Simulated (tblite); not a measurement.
## Geometry relaxation, with input and output: SO3

SO3 (sulfur trioxide), computed with GFN2-xTB geometry optimisation, gas phase (tblite 0.8.0).

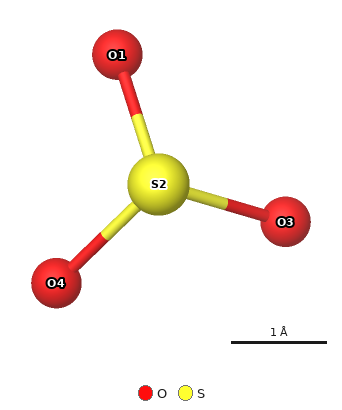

Fig. 1: The starting structure (ball-and-stick view, seen on its broad side; atoms are numbered from 1 in the order of the input). Bond lengths as drawn: O–S 1.64 to 1.66 Å.

Input file:
```
{"job": {"xc": "GFN2-xTB", "basis": "xTB", "kind": "relax"}, "charge": 0, "multiplicity": 1}
O     -0.403900     1.392600    -0.363000
S      0.008300    -0.108300     0.168600
O      1.405600    -0.293400    -0.714700
O     -0.999700    -0.986100    -0.803900
```

The first line tells a small driver script what to run in tblite; the rest is the geometry in Å.

Launch command:
```bash
OMP_NUM_THREADS=1 python <driver script> task.json out
```

The program's output:
```
step      E/eV     max force
  0    -414.28079    9.789
  1    -416.52363    9.218
  2    -418.24723    3.453
  3    -418.77446    2.011
  4    -419.04956    0.872
  5    -419.06601    0.201
  6    -419.06740    0.098
  7    -419.06765    0.114
  8    -419.06774    0.017
  9    -419.06774    0.001
```

Trajectory as extended XYZ (Å, eV, eV/Å), 10 frames, from step=0 to step=9:
```
4
Properties=species:S:1:pos:R:3:forces:R:3 step=0 energy=-414.28079
O    -0.4039    1.3926   -0.3630    0.8750  -3.3010   2.6880
S     0.0083   -0.1083    0.1686   -0.1260   1.7780  -9.6250
O     1.4056   -0.2934   -0.7147   -2.8410   0.0730   3.3720
O    -0.9997   -0.9861   -0.8039    2.0920   1.4500   3.5660
4
Properties=species:S:1:pos:R:3:forces:R:3 step=1 energy=-416.52363
O    -0.3915    1.3454   -0.3246    0.4700  -1.9750   2.6920
S     0.0065   -0.0829    0.0311    0.0780   1.5310  -9.0900
O     1.3651   -0.2924   -0.6665   -1.7580  -0.1630   3.1810
O    -0.9698   -0.9654   -0.7530    1.2090   0.6070   3.2160
4
Properties=species:S:1:pos:R:3:forces:R:3 step=2 energy=-418.24723
O    -0.3801    1.2990   -0.2668   -0.5550   1.7620   1.5130
S     0.0075   -0.0492   -0.1661   -0.0420   0.6530  -3.3900
O     1.3240   -0.2952   -0.5975    1.9940  -0.7010   1.0080
O    -0.9412   -0.9498   -0.6828   -1.3970  -1.7140   0.8680
4
Properties=species:S:1:pos:R:3:forces:R:3 step=3 energy=-418.77446
O    -0.3850    1.3117   -0.2240   -0.5230   1.7090   0.9210
S     0.0055   -0.0268   -0.2821   -0.0390   0.3050  -1.7120
O     1.3443   -0.3075   -0.5603    1.8440  -0.5530   0.4540
O    -0.9545   -0.9726   -0.6468   -1.2820  -1.4610   0.3370
4
Properties=species:S:1:pos:R:3:forces:R:3 step=4 energy=-419.04956
O    -0.3977    1.3493   -0.1617    0.2170  -0.7490  -0.2090
S     0.0015    0.0032   -0.4400    0.1100  -0.0090   0.1850
O     1.3933   -0.3293   -0.5112   -0.8470   0.2070  -0.0090
O    -0.9869   -1.0184   -0.6002    0.5200   0.5510   0.0330
4
Properties=species:S:1:pos:R:3:forces:R:3 step=5 energy=-419.06601
O    -0.3946    1.3395   -0.1720    0.0340  -0.1110   0.0390
S     0.0034   -0.0012   -0.4161   -0.0950   0.0320  -0.1740
O     1.3807   -0.3248   -0.5183   -0.0380  -0.0040   0.0600
O    -0.9792   -1.0087   -0.6067    0.0990   0.0820   0.0750
4
Properties=species:S:1:pos:R:3:forces:R:3 step=6 energy=-419.06740
O    -0.3943    1.3384   -0.1697    0.0100  -0.0470   0.0150
S     0.0022    0.0001   -0.4233    0.0640   0.0210  -0.0710
O     1.3807   -0.3253   -0.5159   -0.0900   0.0140   0.0290
O    -0.9784   -1.0084   -0.6042    0.0170   0.0130   0.0270
4
Properties=species:S:1:pos:R:3:forces:R:3 step=7 energy=-419.06765
O    -0.3942    1.3374   -0.1677    0.0090  -0.0160  -0.0100
S     0.0033    0.0015   -0.4296   -0.1120  -0.0110   0.0190
O     1.3793   -0.3255   -0.5137    0.0610  -0.0130  -0.0100
O    -0.9781   -1.0086   -0.6021    0.0420   0.0400   0.0000
4
Properties=species:S:1:pos:R:3:forces:R:3 step=8 energy=-419.06774
O    -0.3941    1.3373   -0.1681   -0.0030   0.0070   0.0000
S     0.0024    0.0012   -0.4284    0.0170   0.0010   0.0030
O     1.3796   -0.3255   -0.5141   -0.0060   0.0000  -0.0010
O    -0.9777   -1.0082   -0.6024   -0.0080  -0.0090  -0.0020
4
Properties=species:S:1:pos:R:3:forces:R:3 step=9 energy=-419.06774
O    -0.3941    1.3374   -0.1682    0.0000   0.0000   0.0000
S     0.0026    0.0012   -0.4282    0.0000   0.0000  -0.0010
O     1.3796   -0.3255   -0.5142   -0.0010  -0.0010   0.0000
O    -0.9778   -1.0083   -0.6025    0.0010   0.0010   0.0000
```

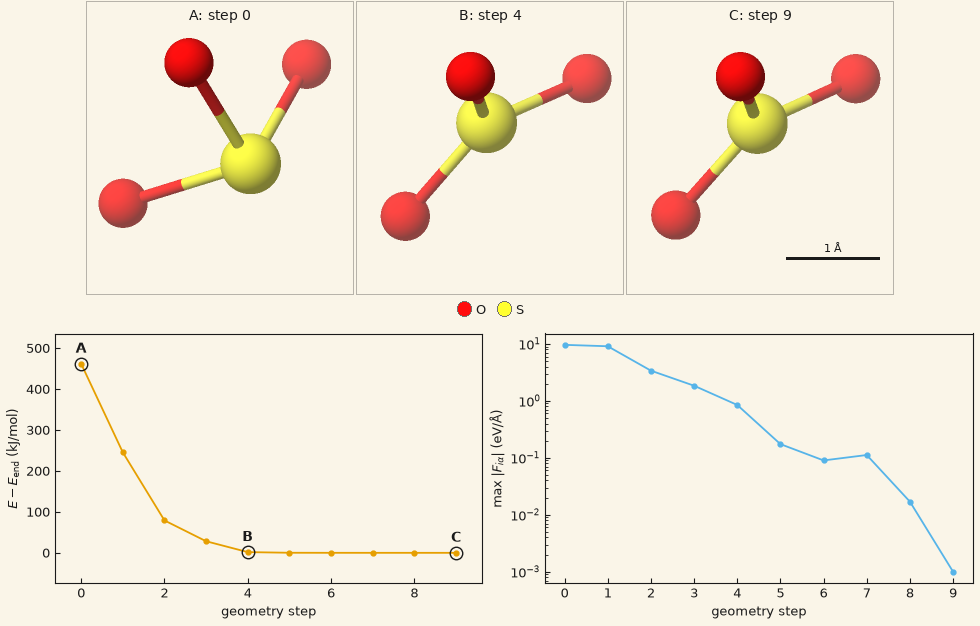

Fig. 2: Frames of the relaxation (ball-and-stick view, seen at a tilt) above the curves, on which the letters mark them (steps are counted from 0).

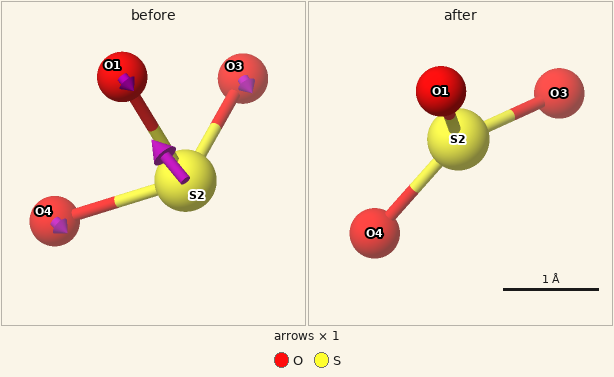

Fig. 3: Before (left) and after (right) the relaxation, at one scale (ball-and-stick view, seen at a tilt). The pink arrows give the displacements, at true length. The atom that moves furthest after the best rigid fit is S2 (0.61 Å). Largest moves by element: S 0.61 Å, O 0.20 Å. Distances before and after: S2–O3 1.663 → 1.418 Å, S2–O4 1.653 → 1.418 Å, O1–S2 1.645 → 1.418 Å. Among the angles that change: O1–S2–O3 98.1° → 120.0°. The energy falls by 461.9 kJ/mol in 9 geometry steps. Largest force component: 9.6 eV/Å at the start, 0.001 eV/Å at the end. (Atoms are counted from 1 in the order of the input.)

Key numbers:

| quantity | value |
| --- | --- |
| outcome | converged |
| total energy | −419.0677 eV |
| hardware | 1 CPU thread, shared host |
| peak memory | 0.18 GiB |

The GFN2-xTB geometry optimisation behind this (4 atoms in its input) needed 0.06 s (wall time) on one thread of Arm Neoverse V1. The machine was shared with other jobs.
